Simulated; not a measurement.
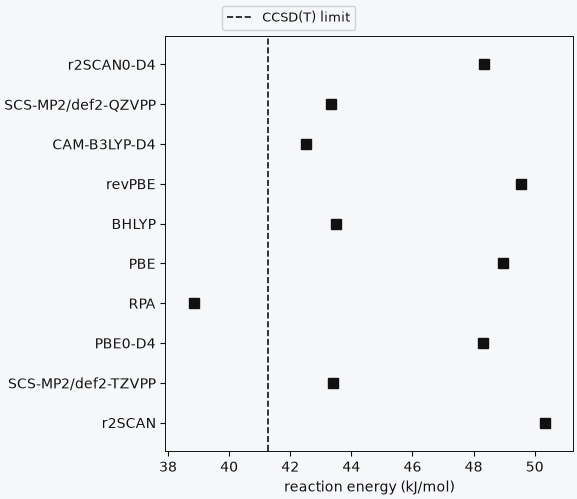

Electronic reaction energy of GeH₃SO₂Cl ([OH][Ge]([OH])([SH])[Cl]) + CH₄ (C) → CH₅ClGeO₂ ([CH3][Ge]([OH])([OH])[Cl]) + H₂S (S) (SMILES in brackets) at several levels (functionals in def2-TZVPP unless a basis is named), isolated molecules at PBE0-D4 triple-zeta geometries, minima by their frequencies, no zero-point or thermal terms. The line is frozen-core CCSD(T) at the basis limit (MP2 extrapolated from triple and quadruple zeta, plus CCSD(T) less MP2 in a smaller set). RPA holds a correlation term that converges slowly with the basis, so part of the distance to the limit is basis error. No dispersion term is added to revPBE, BHLYP, PBE and r2SCAN. The distance of SCS-MP2/def2-QZVPP and SCS-MP2/def2-TZVPP to the limit includes basis error.

**What do zero-point energy and temperature add?**

Zero-point change −6.1 kJ/mol; at 298.15 K and 1 bar the CCSD(T) limit plus thermal terms gives an enthalpy of reaction of 34.7 and a free energy of 33.9 kJ/mol (harmonic PBE0-D4 modes, ideal gas).

**What range do the values span, the line included?**

From 38.8 kJ/mol (RPA) to 50.3 kJ/mol (r2SCAN).

Note: no scalar relativity up to krypton; outer-core shells are correlated without core-valence functions, which makes the correlated values less sure.
